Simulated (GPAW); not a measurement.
# Eigenchannels: O₂ in line between two Ir chains

The transmission of O₂ in line between two Ir chains is taken apart here into eigenchannels, independent ways through the junction (PBE in GPAW, DZP basis). They are numbered by size at each energy, so that one number can stand for different waves at different energies. The atoms stand where they were built, without relaxation. Spin–orbit coupling is left out. Both spins are treated alike.

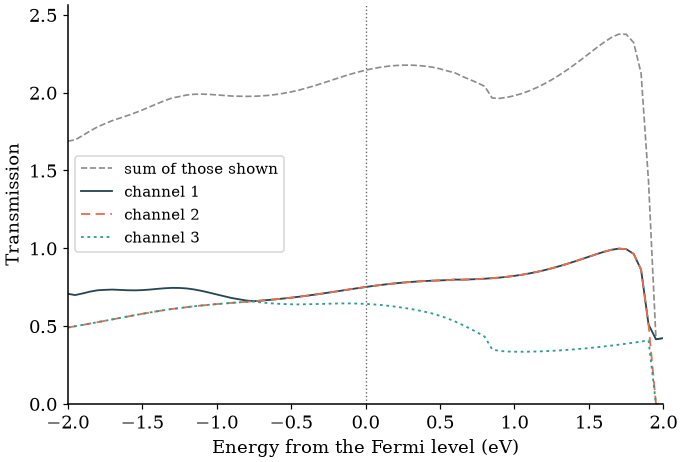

At the Fermi level channel 1, channel 2 and channel 3 pass 0.75, 0.75 and 0.64 of an electron wave for each spin. In this window channel 2 passes more than a tenth only up to 1.90 eV. The leads are straight, evenly spaced chains, which a free chain of such atoms needn't be.

Values given without a source come from calculations.

The run (GPAW, transmission, PBE, LCAO, Ir7O, 16 atoms, k-mesh 1×1×3, basis dzp, transverse mesh 1×1) took 3 min on 1 thread of Arm Neoverse V2, shared host.
